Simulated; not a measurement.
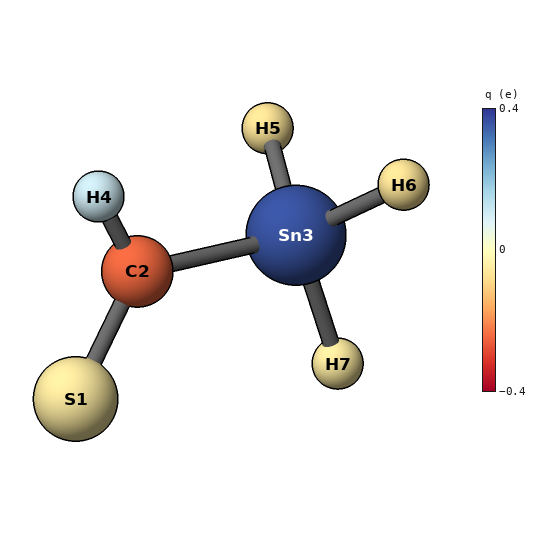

Atoms are coloured by their Mulliken charges. Computed geometry: PBE-D4/def2-SVP optimisation. No frequency run is at hand to confirm it as a minimum. Level of theory: RKS PBE-D4/def2-SVP, core potentials on Sn.

List the Mulliken charges.

| atom | value (e) |
| --- | --- |
| S1 | −0.05 |
| C2 | −0.24 |
| Sn3 | 0.36 |
| H4 | 0.10 |
| H5 | −0.06 |
| H6 | −0.06 |
| H7 | −0.05 |

Mulliken values depend strongly on the basis set and can even reverse the polarity of a bond.

Cost: the run behind this (7 atoms in its input) took 9.5 s of wall time on 2 threads of Intel Xeon at 2.6 GHz. The host was shared, and the program was a development build.
